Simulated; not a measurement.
```xyz
8
charge 0, multiplicity 1
B    -1.2157    0.3574   -0.9483
C    -0.0173    0.8749   -0.5517
Si    0.6116   -0.4157    0.6230
H    -2.2256   -0.1771   -1.2216
H     0.5604    1.7632   -0.7558
H     0.8009    0.1164    1.9997
H     1.8954   -1.0159    0.1696
H    -0.4097   -1.5033    0.6851
```

Describe the molecule in this file.

It has 8 atoms: 1 carbon, 5 hydrogen, 1 boron and 1 silicon (CH₅BSi). This geometry has Cs symmetry. Coordination: 1 B linear; 1 C trigonal planar; 1 Si tetrahedral.

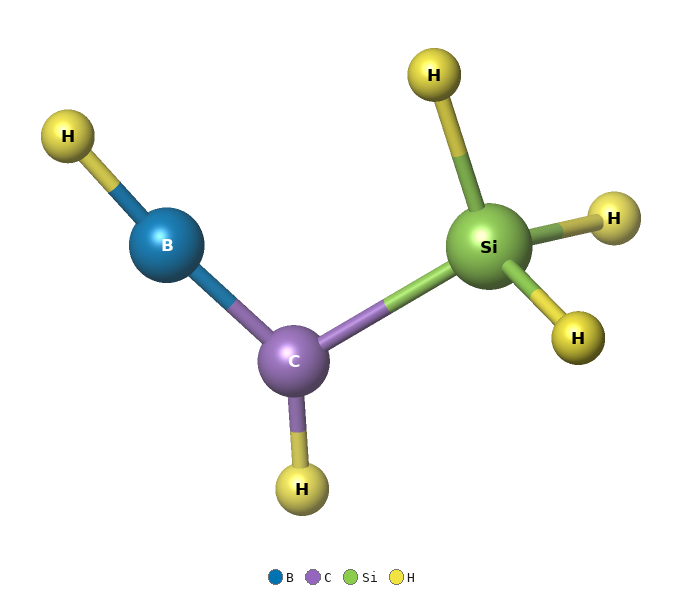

(Drawn from a calculation with the program.)

Cost: the B3LYP-D4/def2-TZVPP run behind this (8 atoms in its input) took 2.1 s on 2 threads of Arm Neoverse V1. The host was shared with other jobs. The program was a development build.
